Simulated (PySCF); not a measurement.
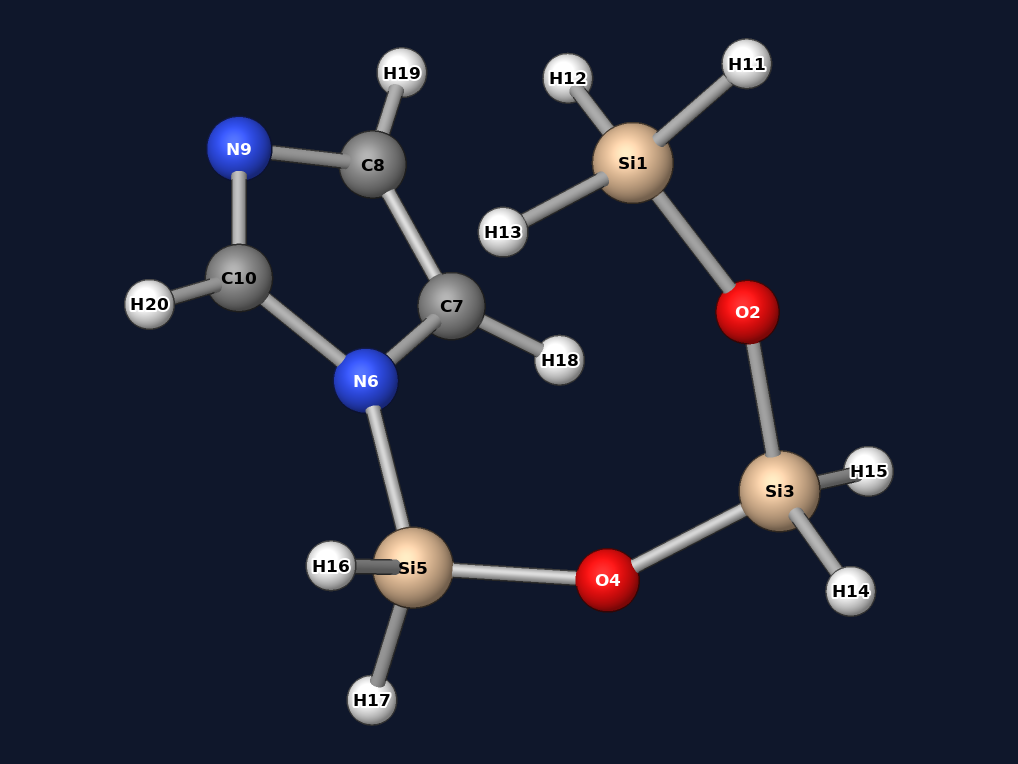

The questions are on Hirshfeld charges. The geometry was computed by an optimisation with GFN2-xTB. No frequency run is at hand to confirm it as a minimum. Properties computed with PBE0/pcSseg-1, gas phase (PySCF 2.14.0).

Q: Which atom carries the highest charge (most positive or least negative)?

A: Si3 (0.47 e).

Q: And the lowest?

A: O2, O4 (−0.30 e).

List the Hirshfeld charges.

```
atom  value (e)
 Si1       0.39
  O2      −0.30
 Si3       0.47
  O4      −0.30
 Si5       0.46
  N6      −0.11
  C7      −0.03
  C8      −0.03
  N9      −0.21
 C10       0.04
 H11      −0.08
 H12      −0.08
 H13      −0.08
 H14      −0.08
 H15      −0.08
 H16      −0.07
 H17      −0.07
 H18       0.06
 H19       0.06
 H20       0.06
```

The geometry is semi-empirical. Around Si such bond lengths and angles can be off by a tenth of an ångström or more and by several degrees, and values that hang on the shape move with them.

Timing: the PBE0/pcSseg-1 NMR shielding run behind this (20 atoms in its input) took 61 s of wall time on one thread (processor not recorded).
